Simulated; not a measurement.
## Electronic structure of CH4ClGaO···H2 in real space

Input file:

```
crystal:
  periodic: [false, false, false]
  atoms:
    - { symbol: Ga, position_ang: [-0.582824, -0.331246, -0.165501] }
    - { symbol: H, position_ang: [0.673841, 2.004155, -1.159187] }
    - { symbol: C, position_ang: [0.231739, -0.364511, 1.611635] }
    - { symbol: Cl, position_ang: [-2.641773, 0.224326, -0.59099] }
    - { symbol: H, position_ang: [0.794965, 1.372271, -1.445741] }
    - { symbol: O, position_ang: [0.415737, -0.865047, -1.621781] }
    - { symbol: H, position_ang: [1.292577, -0.088721, 1.523218] }
    - { symbol: H, position_ang: [-0.274632, 0.329945, 2.296191] }
    - { symbol: H, position_ang: [0.160248, -1.388119, 2.011892] }
    - { symbol: H, position_ang: [-0.069878, -0.892954, -2.459738] }
basis:
  gaussian: { orbitals: def2-SVP }
hamiltonian:
  xc: b3lyp
relax:
  f_tol: 0.03
  max_steps: 50
output:
  orbitals: {}
```

Command:

```sh
dft run input.yaml --threads 2 --pin off --max-ram 3072MiB --backend cpu --events-out ev --progress --plain --runs-dir out
```

The fields are those of the run's last geometry, not of the input's.

Theory: RKS B3LYP/def2-SVP.

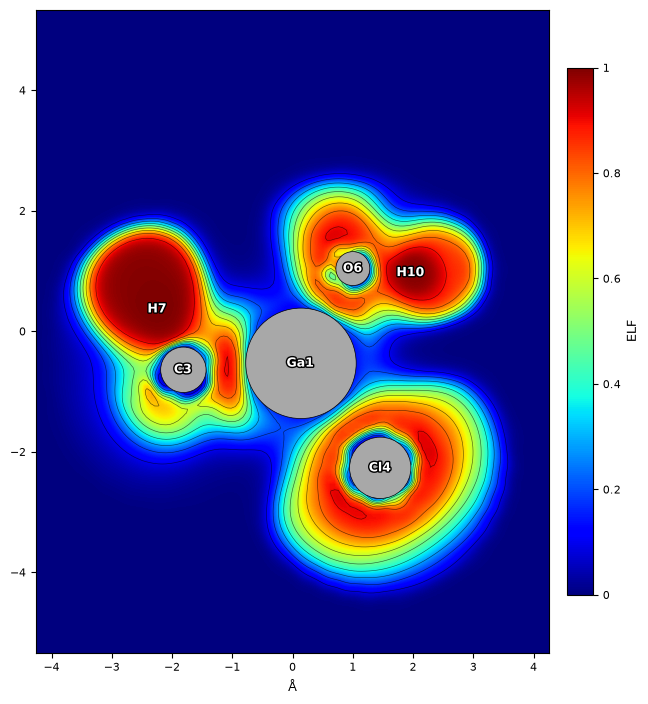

Figure 1. ELF on the plane of atoms C3, Ga1 and Cl4. Grey discs cover the atomic cores.

Question: Interpret the plot.

Answer: The section cuts through Ga, C, Cl, O and H sites. Ga–O (1.79 Å): the ELF peaks at about 0.85 in the valence shell of O, 0.6 Å from its nucleus, and is about 0.25 at the midpoint. C–Ga (1.95 Å): the ELF peaks at about 0.90 in the valence shell of C, 0.7 Å from its nucleus, and is about 0.60 at the midpoint. Ga–Cl (2.18 Å): the ELF peaks at about 0.85 in the valence shell of Cl, 0.9 Å from its nucleus, and is about 0.55 at the midpoint. O–H (0.97 Å): the ELF climbs to about 1 towards the hydrogen, as it does in any bond to H (an ordinary covalent bond to hydrogen). C–H (1.10 Å): the ELF climbs to about 1 towards the hydrogen; an ordinary covalent bond to hydrogen. The ELF also peaks beside Cl4 and O6, away from the bonds: lone-pair regions.

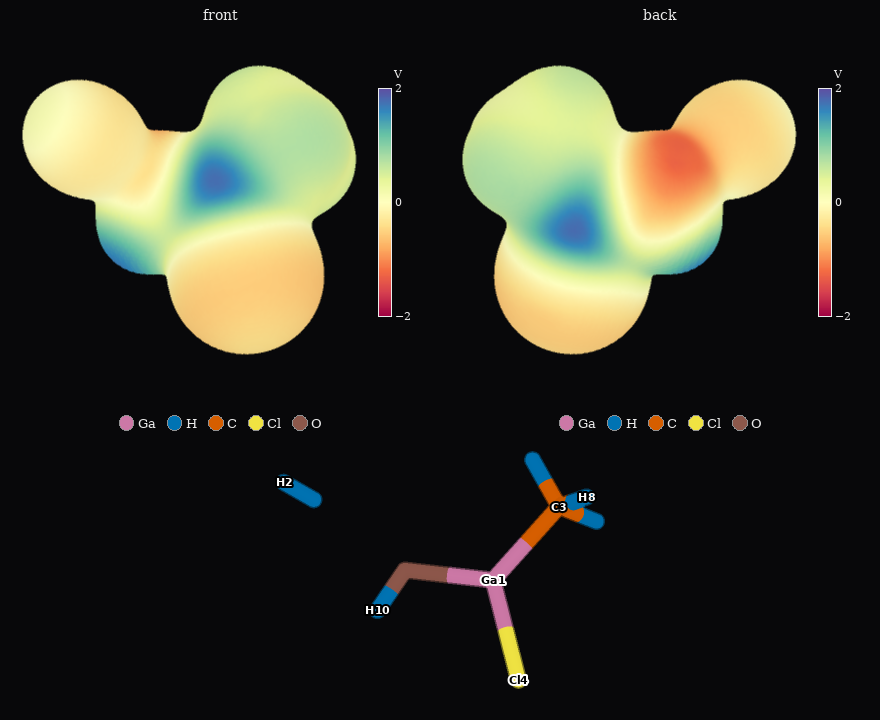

Figure 2. The electrostatic potential painted on the density surface at 0.001 e/bohr³, seen from the front and from behind; red is negative and blue positive. The bare structure is drawn below in the same view.

Question: Describe the electrostatic potential map.

Answer: The most negative region (about −1.2 V, or −28 kcal/mol for a unit charge) lies over O6, the most positive (about +1.7 V, or +39 kcal/mol for a unit charge) over Ga1. O6 is a likely acceptor of a hydrogen bond.

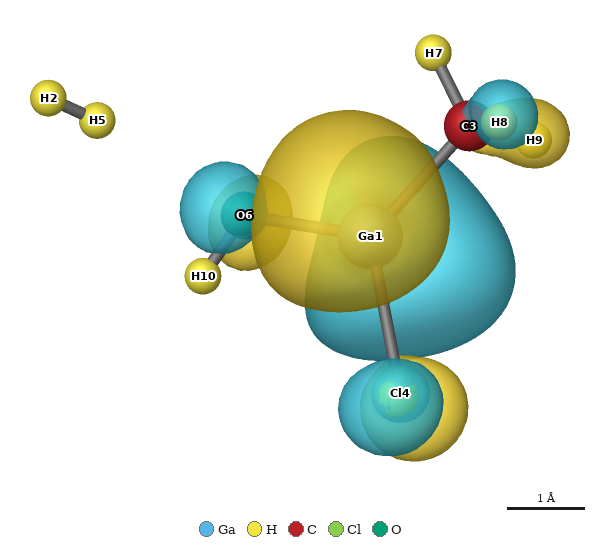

Figure 3. The LUMO at ±0.1 Å⁻³ᐟ² (yellow and cyan are the two phases), seen across its widest extent.

Question: Where does this orbital lie, and at what energy?

Answer: Its weight (Hirshfeld) is mainly on Ga1 (about 70 %), Cl4 (about 10 %), O6 (about 10 %) and C3 (about 5 %). Its energy is −0.79 eV.

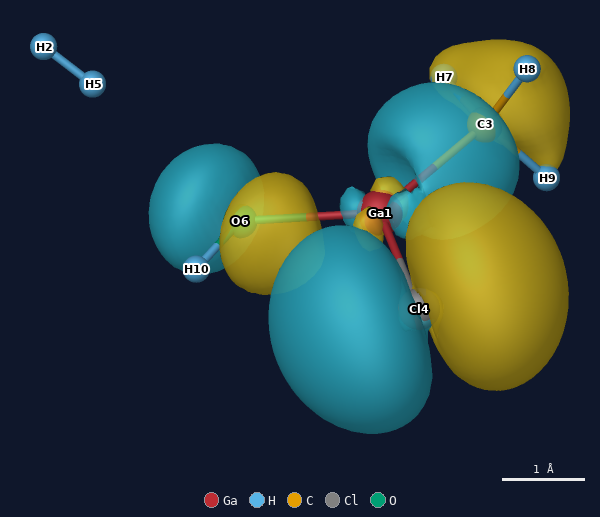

Figure 4. The HOMO at ±0.08 Å⁻³ᐟ² (yellow and cyan are the two phases), seen at an oblique angle.

Question: Describe this orbital and give its energy.

Answer: Its weight (Hirshfeld) is mainly on Cl4 (about 70 %), O6 (about 10 %), C3 (about 10 %) and Ga1 (about 10 %); largely a lone pair of Cl4. Its energy is −8.20 eV.

The B3LYP/def2-SVP relaxation behind this (10 atoms in its input) needed 75 s of wall time on 2 threads of Intel Xeon Platinum 8375C (Ice Lake), with a peak memory of 0.28 GiB. The host was shared, and the program was a development build.
